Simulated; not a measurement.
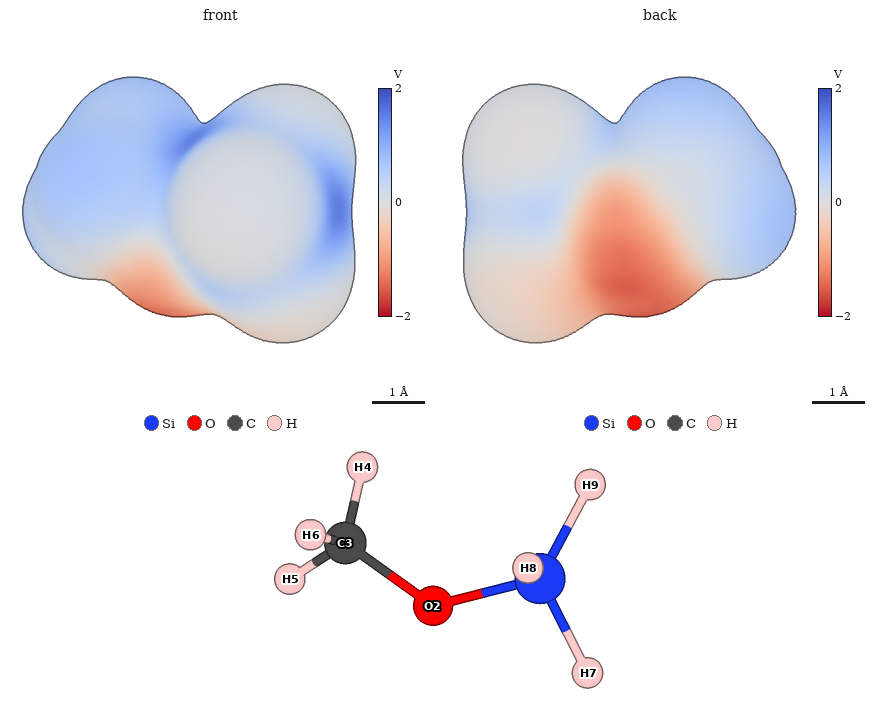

CH6OSi. The electrostatic potential painted on the density surface at 0.002 e/bohr³, seen from the front and from behind; red is negative and blue positive. The bare structure is drawn below in the same view.

Not at a stationary point (largest force 1.1 eV/Å).

Level of theory: RKS B3LYP/6-31G*.

Input file:

```
crystal:
  periodic: [false, false, false]
  atoms:
    - { symbol: Si, position_ang: [0.0, 0.0, 0.0] }
    - { symbol: O, position_ang: [1.0382, 0.0, 1.5673] }
    - { symbol: C, position_ang: [-0.073, -0.3437, 2.3817] }
    - { symbol: H, position_ang: [-0.7757, -0.9775, 1.8015] }
    - { symbol: H, position_ang: [0.2798, -0.9037, 3.2728] }
    - { symbol: H, position_ang: [-0.593, 0.5809, 2.7085] }
    - { symbol: H, position_ang: [1.629, 0.0, 0.3193] }
    - { symbol: H, position_ang: [-0.6877, 1.1914, -0.4862] }
    - { symbol: H, position_ang: [-0.6877, -1.1914, -0.4862] }
basis:
  gaussian: { orbitals: "6-31G*" }
hamiltonian:
  xc: b3lyp
relax:
  f_tol: 0.15
  max_steps: 25
  restrain:
    - { distance: [1, 6], at: 2.21, k: 30.0 }
    - { distance: [0, 1], at: 1.68, k: 30.0 }
    - { distance: [0, 6], at: 1.46, k: 30.0 }
output:
  orbitals: {}
```

Launched as:

```sh
dft run input.yaml --threads 1 --pin off --max-ram 2048MiB --backend cpu --events-out ev --progress --plain --runs-dir out
```

The fields are those of the run's last geometry, not of the input's.

**Where is the surface potential most negative and most positive?**

The most negative region (about −1.5 V, or −35 kcal/mol for a unit charge) lies over O2, the most positive (about +1.4 V, or +32 kcal/mol for a unit charge) over Si1. O2 is a likely acceptor of a hydrogen bond.

The B3LYP/6-31G* relaxation behind this (9 atoms in its input) took 23 s on one thread of Arm Neoverse V1, with a peak memory of 0.13 GiB. The host was shared, so the time is rough. The program was a development build.
